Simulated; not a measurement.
# Electron bands of F-CC-F chair 3 layers

F-CC-F chair 3 layers, a = 2.598 Å in the plane. These bands were taken from a PBE calculation by the program (a plane-wave cutoff of 420 eV and 24 × 24 × 1 k-points). Zero is the top of the valence band.

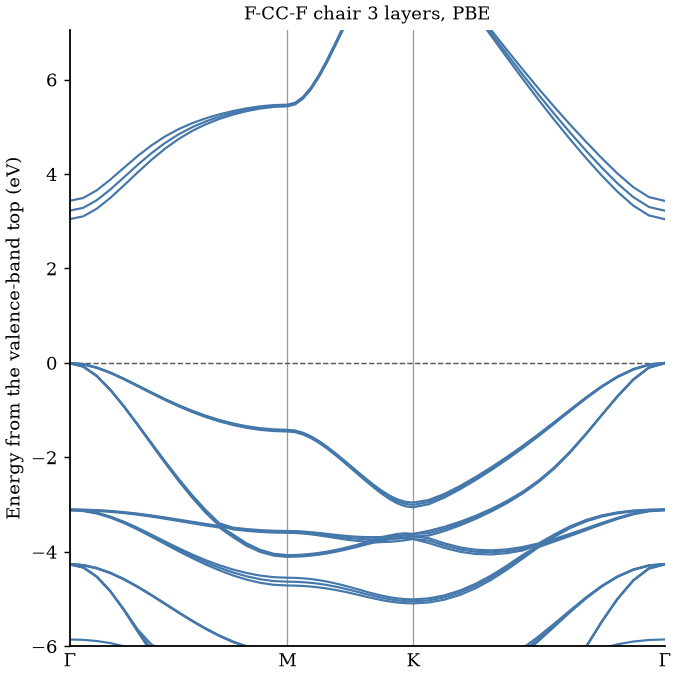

**Where on the path is the highest filled state?** At Γ.

**Where is the bottom of the conduction band?** At Γ.

**Is the gap on this path direct, and how large is it?** Direct, 3.04 eV.

Gaps from PBE tend to fall short of measured ones, often by a third or more.

Run time: 47 s on 4 threads of Intel Xeon at 2.50GHz (Skylake/Cascade Lake), shared host (SCF, bands and DOS, PBE-D3(BJ), CF, 12 atoms, k-mesh 24×24×1, cutoff 420 eV).
